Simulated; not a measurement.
# TiO2: the cost of one run

Computed with an electronic-structure code (DFT PBE+D3(BJ), scalar-relativistic, plane waves, PAW, unless a step's input says otherwise).

3 further runs of the same task are left out: 1 for a known fault of the program, 2 set aside as unsound or not needed.

**1. The structure to begin with**

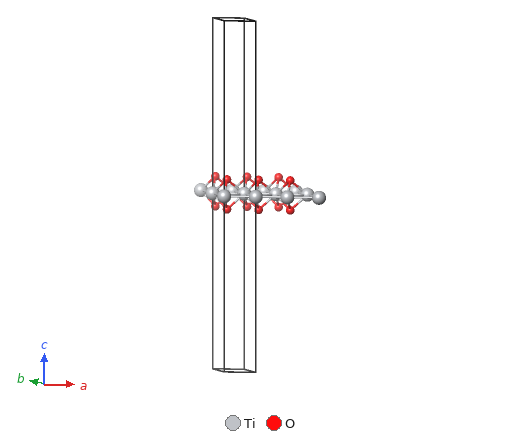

The starting structure, seen slightly off an axis (titanium light grey, oxygen red). 3×2×1 cells are drawn. Atoms on the faces are drawn again on the opposite ones.

As a file:

```
CELL_PARAMETERS angstrom
2.89960 0.00000 0.00000
-1.44980 2.51113 0.00000
0.00000 0.00000 32.00000
ATOMIC_POSITIONS crystal
Ti 0.00000 0.00000 0.50000
O 0.33333 0.66667 0.54253
O 0.33333 0.66667 0.45747
```

**5. The grid**

Atoms count from 1 in the order of the input.

The upper layer of a bilayer is slid over the lower one; relaxed at each slide: the heights of all atoms; the origin of the map has O6 above O2.

First coordinate, slide of the upper layer along the first cell vector, from O6 above O2: 6 values from 0.000 to 0.833, periodic. Second coordinate, slide of the upper layer along the second cell vector, from O6 above O2: 6 values from 0.000 to 0.833, periodic.

Relaxed at each point: the heights of all atoms. Points are written as (first, second).

The two vectors of the plane (Å): (2.870, 0.000, 0.000); (-1.435, 2.485, 0.000).

(The set-up runs are not shown.)

**6. The run at (0/6, 0/6) of the map's two axes**

The input, input.yaml:

```yaml
crystal:
  lattice:
    - [2.8697746729, 0.0, 0.0]
    - [-1.4348873364, 2.4852977699, 0.0]
    - [0.0, 0.0, 22.0087359744]
  atoms:
    - { symbol: Ti, position: [0.0, 0.0, 0.2556795629] }
    - { symbol: O, position: [0.3333333333, 0.6666666667, 0.3068948619] }
    - { symbol: O, position: [0.3333333333, 0.6666666667, 0.2044642639] }
    - { symbol: Ti, position: [0.6666666667, 1.3333333333, 0.4853323695] }
    - { symbol: O, position: [0.3333333333, 0.6666666667, 0.5365476685] }
    - { symbol: O, position: [0.3333333333, 0.6666666667, 0.4341170705] }
basis:
  ecutwfc: 420
kpoints:
  mp_grid: { grid: [9, 9, 1] }
hamiltonian:
  xc: pbe
  pseudopotentials: { kind: paw, paw: { folder: soft_1 } }
  dispersion: d3bj
scf:
  occupations: { method: gaussian, width: 0.05 }
output:
  forces: true
  eigenvalues: true
relax:
  adjacent_minimum: "off"
  f_tol: 0.003
  max_steps: 20
  constraints: [{ site: 2 }, { sites: [0, 1, 3, 4, 5], fix: xy }]
efield:
  axis: 3
  dipole_correction: true
  ramp_width: 0.04
```

Launch:

```sh
dft run input.yaml --threads 1 --pin off --max-ram 3072MiB --backend cpu --events-out ev --progress --plain --runs-dir out
```

Q: Estimate wall time and peak memory on 1 thread of Intel Xeon Platinum 8488C (Sapphire Rapids), shared host.

About 29 s, with a peak of 0.4 GiB.
